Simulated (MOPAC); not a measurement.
## Run report: C₃H₄Si, frequency calculation (part 1 of 2)

C₃H₄Si, multiplicity 3, SMILES C#C[C][SiH3], computed with PM6-DH2, unrestricted, dispersion DH2 (MOPAC 23.2.5).

The geometry was optimised with PM6-DH2.

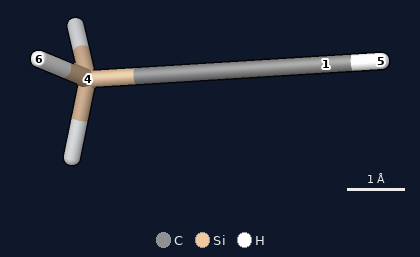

**Figure 1.** The structure as given in the input (stick view, seen at a tilt; atoms are numbered from 1 in the order of the input). Bond lengths as drawn: C–C 1.31 to 1.32 Å, C–H 1.02 Å, C–Si 1.80 Å and H–Si 1.48 Å.

**Input file (mol.mop)**
```
PM6-DH2 PRECISE UHF THERMO(298,598,100) TRIPLET FORCE THREADS=1 AUX(PRECISION=6)
C3H4Si charge 0
C#C[C][SiH3]
C 0.096547 1 1.516017 1 -2.312265 1
C 0.053084 1 0.793975 1 -1.215763 1
C 0.009590 1 0.070327 1 -0.117223 1
Si -0.050779 1 -0.920354 1 1.388378 1
H 0.130363 1 2.077246 1 -3.167028 1
H -0.776016 1 -0.160979 1 2.431203 1
H 1.332838 1 -1.199912 1 1.832790 1
H -0.757505 1 -2.187740 1 1.098302 1
```

Run on 1 thread of Arm Neoverse N1, 90 GiB of memory available, shared host.

Launch command:
```bash
mopac mol.mop
```

**The program's output**
```
MOPAC v23.2.5
PM6-DH2 CALCULATION RESULTS

 *  PM6-DH2    - CORRECT DISPERSION AND HYDROGEN BOND TERMS USING PM6-DH2
 *  TRIPLET    - SPIN STATE DEFINED AS A TRIPLET
 *  UHF        - UNRESTRICTED HARTREE-FOCK CALCULATION
 *  PRECISE    - TIGHTER CRITERIA TO BE USED
 *  FORCE      - FORCE CALCULATION SPECIFIED
 *  THREADS=1  - MULTI-THREADING NOT USED
 *  AUX        - OUTPUT AUXILIARY INFORMATION
 *  THERMO     - THERMODYNAMIC QUANTITIES TO BE CALCULATED
PM6-DH2 PRECISE UHF THERMO(298,598,100) TRIPLET FORCE THREADS=1 AUX(PRECISION=6)
 C3H4Si charge 0
 C#C[C][SiH3]
   ATOM   CHEMICAL          X               Y               Z
  NUMBER   SYMBOL      (ANGSTROMS)     (ANGSTROMS)     (ANGSTROMS)

     1       C          0.09654700  *   1.51601700  *  -2.31226500  *
     2       C          0.05308400  *   0.79397500  *  -1.21576300  *
     3       C          0.00959000  *   0.07032700  *  -0.11722300  *
     4      Si         -0.05077900  *  -0.92035400  *   1.38837800  *
     5       H          0.13036300  *   2.07724600  *  -3.16702800  *
     6       H         -0.77601600  *  -0.16097900  *   2.43120300  *
     7       H          1.33283800  *  -1.19991200  *   1.83279000  *
     8       H         -0.75750500  *  -2.18774000  *   1.09830200  *

          CARTESIAN COORDINATES

    NO.       ATOM           X           Y           Z

     1         C          0.0965      1.5160     -2.3123
     2         C          0.0531      0.7940     -1.2158
     3         C          0.0096      0.0703     -0.1172
     4        Si         -0.0508     -0.9204      1.3884
     5         H          0.1304      2.0772     -3.1670
     6         H         -0.7760     -0.1610      2.4312
     7         H          1.3328     -1.1999      1.8328
     8         H         -0.7575     -2.1877      1.0983

           Empirical Formula: C3 H4 Si  =     8 atoms

      MOLECULAR POINT GROUP   :   C3v

 TRIPLET STATE CALCULATION

          UHF CALCULATION, NO. OF ALPHA ELECTRONS =   11
                           NO. OF BETA  ELECTRONS =    9

          *********************************************
          *                                           *
          *                 WARNING                   *
          *                                           *
          *********************************************

          Dispersion parameters missing for Silicon

          *********************************************
          *                                           *
          *              END OF WARNING               *
          *                                           *
          *********************************************

          HEAT OF FORMATION =      86.062199 KCALS/MOLE

          CARTESIAN COORDINATE DERIVATIVES

   NUMBER  ATOM         X            Y            Z

     1       C      0.011074    -0.048239     0.012317
     2       C      0.013114    -0.014870    -0.003554
     3       C     -0.020129     0.035326    -0.007722
     4      Si     -0.002286     0.015788    -0.001358
     5       H     -0.005063     0.035906    -0.009131
     6       H      0.002664    -0.005699    -0.002385
     7       H      0.011358    -0.002237     0.000866
     8       H     -0.010732    -0.015974     0.010967

 DIPOLE           X         Y         Z       TOTAL
 POINT-CHG.     1.094     0.000    -0.001     1.094
 HYBRID        -1.353     0.001     0.001     1.353
 SUM           -0.259     0.001    -0.000     0.259

          GRADIENT NORM =   0.08393

          MOLECULAR WEIGHT =   68.15

          ROTATIONAL CONSTANTS IN CM(-1)

          A =    2.84216872   B =    0.07434745   C =    0.07434744

           PRINCIPAL MOMENTS OF INERTIA IN UNITS OF 10**(-40)*GRAM-CM**2

          A =        9.8491   B =      376.5126   C =      376.5127

          ORIENTATION OF MOLECULE IN FORCE CALCULATION

    NO.       ATOM         X         Y         Z

     1          C      -2.7247    0.0002    0.0003
     2          C      -1.4111    0.0002    0.0003
     3          C      -0.0949    0.0004    0.0003
     4         Si       1.7084   -0.0003   -0.0003
     5          H      -3.7478    0.0015   -0.0001
     6          H       2.1855   -1.3432   -0.3992
     7          H       2.1873    0.3254    1.3616
     8          H       2.1863    1.0160   -0.9639

    FIRST DERIVATIVES WILL BE USED IN THE CALCULATION OF SECOND DERIVATIVES

          ESTIMATED TIME TO COMPLETE CALCULATION =        0.75 SECONDS

    FOR POINT-GROUP C3v  THERE ARE   6 UNIQUE SYMMETRY FUNCTIONS.

 STEP:   1 TIME =     0.03 SECS, INTEGRAL =      0.03 TIME LEFT: 172799.96
 STEP:   2 TIME =     0.02 SECS, INTEGRAL =      0.05 TIME LEFT: 172799.94
 STEP:   3 TIME =     0.03 SECS, INTEGRAL =      0.08 TIME LEFT: 172799.91
 STEP:   4 TIME =     0.03 SECS, INTEGRAL =      0.11 TIME LEFT: 172799.88
 STEP:   5 TIME =     0.02 SECS, INTEGRAL =      0.13 TIME LEFT: 172799.86
 STEP:   6 TIME =     0.03 SECS, INTEGRAL =      0.16 TIME LEFT: 172799.83
 STEP:   7 TIME =     0.03 SECS, INTEGRAL =      0.19 TIME LEFT: 172799.80
 STEP:   8 TIME =     0.03 SECS, INTEGRAL =      0.22 TIME LEFT: 172799.77
 STEP:   9 TIME =     0.03 SECS, INTEGRAL =      0.25 TIME LEFT: 172799.75
 STEP:  10 TIME =     0.02 SECS, INTEGRAL =      0.27 TIME LEFT: 172799.72
 STEP:  11 TIME =     0.02 SECS, INTEGRAL =      0.29 TIME LEFT: 172799.70
 STEP:  12 TIME =     0.02 SECS, INTEGRAL =      0.32 TIME LEFT: 172799.68
 STEP:  13 TIME =     0.02 SECS, INTEGRAL =      0.34 TIME LEFT: 172799.66
 STEP:  14 TIME =     0.03 SECS, INTEGRAL =      0.36 TIME LEFT: 172799.63
 STEP:  15 TIME =     0.03 SECS, INTEGRAL =      0.39 TIME LEFT: 172799.60
 STEP:  16 TIME =     0.02 SECS, INTEGRAL =      0.41 TIME LEFT: 172799.58
 STEP:  17 TIME =     0.02 SECS, INTEGRAL =      0.44 TIME LEFT: 172799.55
 STEP:  18 TIME =     0.02 SECS, INTEGRAL =      0.46 TIME LEFT: 172799.54
 STEP:  19                       INTEGRAL =      0.46 TIME LEFT: 172799.54
 STEP:  20                       INTEGRAL =      0.46 TIME LEFT: 172799.54
 STEP:  21                       INTEGRAL =      0.46 TIME LEFT: 172799.54
 STEP:  22                       INTEGRAL =      0.46 TIME LEFT: 172799.54
 STEP:  23                       INTEGRAL =      0.46 TIME LEFT: 172799.54
 STEP:  24                       INTEGRAL =      0.46 TIME LEFT: 172799.54

(To convert to Hartree/Bohr^2, multiply by (10^(-21) x N x a0^2)/(4.184 x 627.51) =  0.0642)

           FORCE MATRIX IN MILLIDYNES/ANGSTROM

                  C  1       C  2       C  3      Si  4       H  5       H  6
 ------------------------------------------------------------------------------
     C    1  60.100309
     C    2  52.310318 106.424948
     C    3   3.813411  53.348873  60.996702
    Si    4   0.047351   0.296358   3.794436   8.506373
     H    5   3.986476   0.375303   0.094068   0.056095   4.379447
     H    6   0.010362   0.046242   0.181373   2.528680   0.006147   2.603911
     H    7   0.010538   0.046798   0.181069   2.528763   0.006091   0.183387
     H    8   0.010537   0.046813   0.181211   2.528934   0.006096   0.183366

                  H  7       H  8
 ------------------------------
     H    7   2.603911
     H    8   0.183387   2.603911

          HEAT OF FORMATION =      86.062199 KCALS/MOLE

          ZERO POINT ENERGY      33.815 KCAL/MOL

           NORMAL COORDINATE ANALYSIS (Total motion = 1 Angstrom)

   Root No.       1         2         3         4         5         6         7         8

                 1 E       1 E       2 E       2 E       3 E       3 E       4 E       4 E

                 141.3     141.3     380.5     380.5     594.2     594.2     615.4     615.4

           1    0.0000   -0.0000   -0.0000   -0.0000   -0.0000   -0.0000    0.0000   -0.0000
           2    0.0618   -0.0691    0.0012   -0.0749   -0.0278   -0.0578   -0.0024   -0.0268
           3   -0.0688   -0.0620   -0.0749   -0.0012   -0.0574    0.0280    0.0272   -0.0023
           4   -0.0000    0.0000    0.0000    0.0000    0.0000    0.0000    0.0000   -0.0000
           5   -0.0417    0.0467   -0.0033    0.2100    0.0093    0.0192   -0.0008   -0.0087
           6    0.0465    0.0419    0.2098    0.0033    0.0191   -0.0093    0.0088   -0.0008
           7   -0.0000    0.0000   -0.0000   -0.0000   -0.0000   -0.0000   -0.0000    0.0000
           8   -0.0985    0.1102    0.0018   -0.1173   -0.0097   -0.0201    0.0052    0.0585
           9    0.1097    0.0989   -0.1172   -0.0018   -0.0199    0.0097   -0.0593    0.0051
          10    0.0000   -0.0000   -0.0000   -0.0000    0.0000    0.0000    0.0000   -0.0000
          11    0.0219   -0.0245    0.0001   -0.0088    0.0068    0.0142   -0.0023   -0.0260
          12   -0.0244   -0.0220   -0.0088   -0.0001    0.0141   -0.0069    0.0264   -0.0023
          13    0.0000   -0.0000   -0.0000   -0.0000    0.0001    0.0000   -0.0000    0.0000
          14    0.1367   -0.1529    0.0023   -0.1489    0.2068    0.4294    0.0200    0.2270
          15   -0.1523   -0.1373   -0.1488   -0.0023    0.4270   -0.2080   -0.2297    0.0197
          16    0.0762   -0.1612    0.0543    0.1945   -0.1288   -0.1421   -0.0627    0.3029
          17    0.0629   -0.0702   -0.0006    0.0620   -0.0254   -0.0454    0.0021    0.0833
          18   -0.0704   -0.0634    0.0608    0.0013   -0.0391    0.0156   -0.0674    0.0110
          19    0.1009    0.1468   -0.1954   -0.0501    0.1867   -0.0412    0.2969   -0.0978
          20    0.0637   -0.0707   -0.0008    0.0610   -0.0205   -0.0366    0.0013    0.0668
          21   -0.0702   -0.0631    0.0621    0.0013   -0.0481    0.0205   -0.0840    0.0116
          22   -0.1770    0.0143    0.1411   -0.1443   -0.0579    0.1832   -0.2342   -0.2051
          23    0.0627   -0.0708   -0.0015    0.0616   -0.0155   -0.0453    0.0164    0.0746
          24   -0.0703   -0.0636    0.0615    0.0004   -0.0395    0.0256   -0.0760   -0.0030

   Root No.       9        10        11        12        13        14        15        16

                 1 A1      5 E       5 E       2 A1      3 A1      6 E       6 E       4 A1

                 639.0     897.4     897.4     901.1    2101.1    2124.1    2124.1    2599.4

           1   -0.0994   -0.0000    0.0000    0.0095    0.0007   -0.0000   -0.0000    0.0726
           2    0.0000   -0.0000    0.0000   -0.0000    0.0000   -0.0000   -0.0000   -0.0000
           3    0.0000    0.0000    0.0000   -0.0000    0.0000   -0.0000   -0.0000    0.0000
           4   -0.0945   -0.0000   -0.0000    0.0089    0.0004   -0.0000   -0.0000   -0.0332
           5    0.0000    0.0002   -0.0007   -0.0000    0.0000   -0.0000   -0.0000    0.0000
           6    0.0000   -0.0006   -0.0002   -0.0000    0.0000    0.0000   -0.0000    0.0000
           7   -0.0863    0.0000    0.0000    0.0069   -0.0004   -0.0000   -0.0000   -0.1131
           8    0.0000   -0.0007    0.0027   -0.0000    0.0000   -0.0004   -0.0005    0.0000
           9    0.0000    0.0027    0.0007   -0.0000    0.0000    0.0005   -0.0004    0.0000
          10    0.1053   -0.0000   -0.0000   -0.0419   -0.0120   -0.0000   -0.0000    0.0037
          11   -0.0000    0.0055   -0.0225    0.0000   -0.0000   -0.0154   -0.0202   -0.0000
          12   -0.0000   -0.0218   -0.0057    0.0000   -0.0000    0.0189   -0.0165   -0.0000
          13   -0.1032   -0.0000   -0.0000    0.0085    0.0010   -0.0000    0.0000    0.7701
          14    0.0000    0.0001   -0.0004   -0.0000    0.0000    0.0000    0.0000   -0.0001
          15    0.0000   -0.0004   -0.0001   -0.0000    0.0000   -0.0000    0.0000   -0.0001
          16    0.1692   -0.0050   -0.1247    0.2858    0.1085   -0.0629   -0.1614    0.0020
          17    0.0196   -0.1329   -0.0522    0.1104   -0.2972    0.1700    0.4406    0.0013
          18    0.0058    0.4392   -0.0363    0.0328   -0.0883    0.0562    0.1282    0.0004
          19    0.1692    0.1070    0.0579    0.2858    0.1086   -0.0989    0.1393    0.0020
          20   -0.0048   -0.2190    0.4024   -0.0269    0.0722   -0.0700    0.0884   -0.0003
          21   -0.0199   -0.0009   -0.1252   -0.1121    0.3015   -0.2720    0.3857   -0.0014
          22    0.1692   -0.1019    0.0670    0.2858    0.1086    0.1618    0.0222    0.0020
          23   -0.0149    0.2053    0.2521   -0.0837    0.2250    0.3341    0.0415   -0.0010
          24    0.0140    0.1447    0.3130    0.0792   -0.2133   -0.3159   -0.0480    0.0009

   Root No.      17        18

                 5 A1      6 A1

                3144.8    4762.7

           1    0.2130   -0.2292
           2   -0.0000    0.0000
           3   -0.0000    0.0000
           4    0.0170    0.4509
           5    0.0000   -0.0001
           6    0.0000   -0.0001
           7   -0.1933   -0.2329
           8    0.0000    0.0000
           9    0.0000    0.0000
          10    0.0047    0.0020
          11   -0.0000   -0.0000
          12   -0.0000   -0.0000
          13   -0.5695    0.0811
          14    0.0001   -0.0000
          15    0.0001   -0.0000
          16   -0.0001   -0.0013
          17    0.0008    0.0002
          18    0.0002    0.0001
          19   -0.0001   -0.0013
          20   -0.0002   -0.0000
          21   -0.0008   -0.0002
          22   -0.0000   -0.0013
          23   -0.0006   -0.0001
          24    0.0006    0.0001

           MASS-WEIGHTED COORDINATE ANALYSIS (NORMAL COORDINATES)

   Root No.       1         2         3         4         5         6         7         8

                 1 E       1 E       2 E       2 E       3 E       3 E       4 E       4 E

                 141.3     141.3     380.5     380.5     594.2     594.2     615.4     615.4
```

Run time: the MOPAC run behind this (8 atoms in its input) took 0.51 s on one thread of Arm Neoverse N1. The machine was shared with other jobs, which can slow a run.
